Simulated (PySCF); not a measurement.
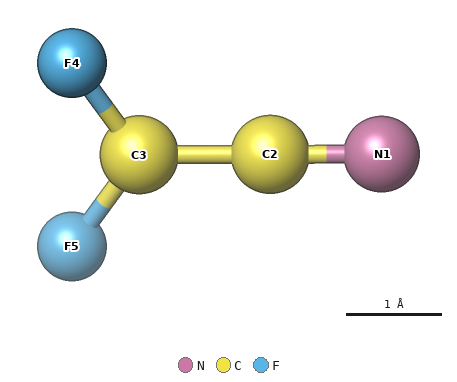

Fig. 1: The input geometry (ball-and-stick view, seen at a tilt; atoms are numbered from 1 in the order of the input).

## EPR calculation, with input and output: C2F2N

- system: C2F2N (difluorocyanomethyl), multiplicity 2, SMILES N#C[C](F)F
- method: UKS B3LYP, IGLO-III on C F N, non-relativistic, mean-field spin-orbit, GIAO (PySCF 2.14.0)

**Input**
```
{"job": {"kind": "epr"}, "charge": 0, "multiplicity": 2}
N      2.051555    -0.020137     0.002331
C      0.879163    -0.008123    -0.002753
C     -0.499408     0.006316    -0.007962
F     -1.195559     1.106874    -0.016328
F     -1.218512    -1.079221    -0.009658
```

The first line tells a small driver script what to run in PySCF; the rest is the geometry in Å.

Hardware: 1 CPU thread, shared host.

**Log**
```
UKS, coarse grid
  cycle   1  E = -330.55718633  |g| = 5.89e-01
  cycle   2  E = -329.96270936  |g| = 1.32e+00
  cycle   3  E = -330.67858612  |g| = 2.26e-01
  cycle   4  E = -330.69530584  |g| = 8.76e-02
  cycle   5  E = -330.69872204  |g| = 9.84e-03
  cycle   6  E = -330.69882525  |g| = 5.08e-03
  cycle   7  E = -330.69885346  |g| = 3.24e-03
  cycle   8  E = -330.69886270  |g| = 8.09e-04
UKS, final grid
  cycle   1  E = -330.69886316  |g| = 5.29e-04
  cycle   2  E = -330.69886381  |g| = 4.78e-04
  cycle   3  E = -330.69886399  |g| = 3.86e-04
  cycle   4  E = -330.69886420  |g| = 3.38e-04
  cycle   5  E = -330.69886429  |g| = 6.38e-05
  cycle   6  E = -330.69886429  |g| = 1.71e-05
E = -330.69886429 Eh   <S^2> = 0.7650 (exact 0.7500)
g shifts (ppm)      1          2          3
  rmc          -258       -258       -258
  gc            -20         52         51
  oz_so         -65       1901       3361
  total        -343       1695       3154
hyperfine (MHz)  atom isotope    a_iso     a_fc   dipolar eigenvalues
    0   14N       9.94       9.94    -19.44    -14.59     34.04
    1   13C     -69.77     -69.77    -17.97     -3.02     21.00
    2   13C      67.55      67.55    -71.05    -70.64    141.69
    3   19F     112.48     112.48   -211.87   -178.83    390.69
    4   19F     112.50     112.50   -211.92   -178.91    390.82
```

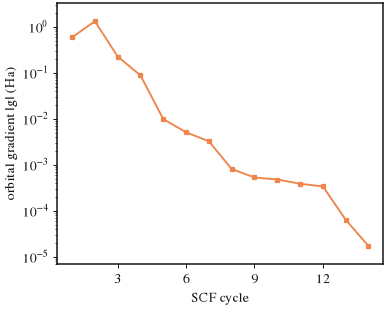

Fig. 2: Convergence of the self-consistent field: orbital gradient |g| against the SCF cycle. All cycles printed in the log are drawn one after another.

**Key numbers**

| quantity | value |
| --- | --- |
| outcome | converged |
| total energy | −330.698864 hartree |
| ⟨S²⟩ | 0.765 |
| isotropic g | 2.0038 |
| wall time | 9.4 s |
| peak memory | 0.59 GiB |
